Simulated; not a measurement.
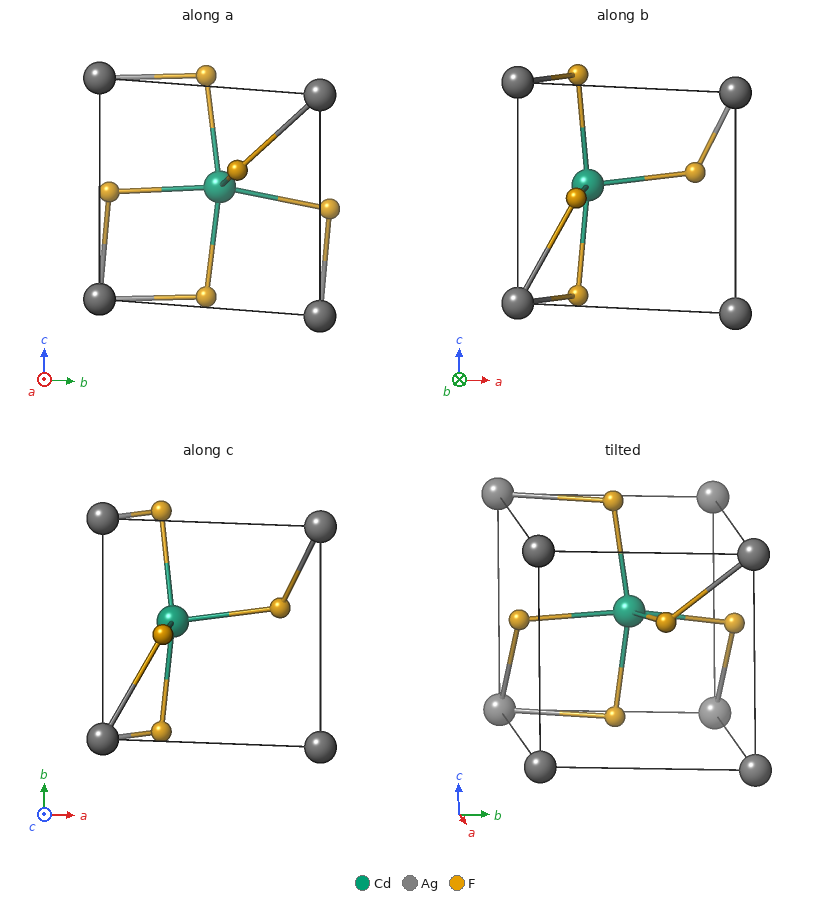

This ball-and-stick model is shown along the a axis, along the b axis, along the c axis and slightly off an axis. Atoms at the boundary of the unit cell (the box) are drawn once for each face, edge or corner they touch.

Lattice parameters: a = 4.415 Å, b = 4.477 Å, c = 4.483 Å, α = 94.30°, β = 92.61°, γ = 91.95°. Put a along x and b in the xy plane.

Question: Write down what is shown as a POSCAR file, with free fractional coordinates to two decimals.

Answer:
```
Cd Ag F
1.0
     4.415    0.000    0.000
    -0.152    4.474    0.000
    -0.204   -0.343    4.465
Cd Ag F
1 1 3
Direct
  0.32 0.55 0.55
  0.00 0.00 0.00
  0.81 0.63 0.63
  0.27 0.04 0.49
  0.28 0.48 0.05
```

The structure comes from a structure type filled with these elements by a generator (whether the compound takes this form wasn't checked). Earlier steps of the study, as a rule a relaxation of our own, may have changed the cell and positions, so they can lie some per cent off the listed ones. It was set up as input for a calculation with the program.

Cost: the PBE phonon run behind this was stopped at its time limit after 13 min of wall time on one thread of Arm Neoverse N1, with a peak memory of 1.4 GiB. Command: `dft run input.yaml --threads 1 --pin off --max-ram 2560MiB --backend cpu --events-out ev --progress --plain --runs-dir out`. The host was shared with other jobs. The program was a development build.
